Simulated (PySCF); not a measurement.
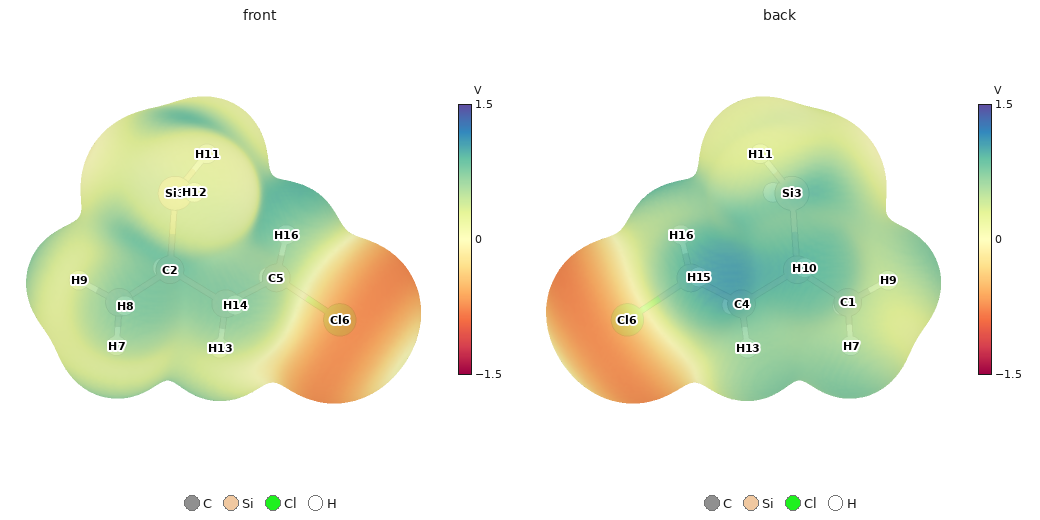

*C₄H₁₀ClSi (doublet). The electrostatic potential painted on the density surface at 0.002 e/bohr³, seen from the front and from behind; red is negative and blue positive.*

Geometry: GFN2-xTB.

These are results of UKS B3LYP, pcH-1 on C Cl H Si, non-relativistic, mean-field spin-orbit, GIAO (PySCF), not measurements.

```yaml
atoms:
  - { symbol: C, position_ang: [1.7473, 0.0252, -1.0293] }
  - { symbol: C, position_ang: [0.4393, -0.4423, -0.3909] }
  - { symbol: Si, position_ang: [0.7620, -1.3861, 1.2353] }
  - { symbol: C, position_ang: [-0.4757, 0.7694, -0.1704] }
  - { symbol: C, position_ang: [-1.8598, 0.3593, 0.2947] }
  - { symbol: Cl, position_ang: [-2.9115, 1.7886, 0.4883] }
  - { symbol: H, position_ang: [1.5559, 0.5550, -1.9621] }
  - { symbol: H, position_ang: [2.2808, 0.6999, -0.3625] }
  - { symbol: H, position_ang: [2.3951, -0.8215, -1.2455] }
  - { symbol: H, position_ang: [-0.0604, -1.1120, -1.1004] }
  - { symbol: H, position_ang: [-0.3310, -2.2640, 1.6363] }
  - { symbol: H, position_ang: [1.2221, -0.5032, 2.3003] }
  - { symbol: H, position_ang: [-0.5696, 1.3283, -1.1067] }
  - { symbol: H, position_ang: [-0.0282, 1.4396, 0.5675] }
  - { symbol: H, position_ang: [-2.3462, -0.2924, -0.4319] }
  - { symbol: H, position_ang: [-1.8278, -0.1348, 1.2658] }
```

Describe the electrostatic potential map.

Answer. The most negative region (about −0.8 V) lies over Cl6, the most positive (about +1.1 V) over H15.

Timing: the PySCF run behind this (16 atoms in its input) took 76 s on one thread of Arm Neoverse V2, with a peak memory of 1 GiB. The host was shared, so the time is rough.
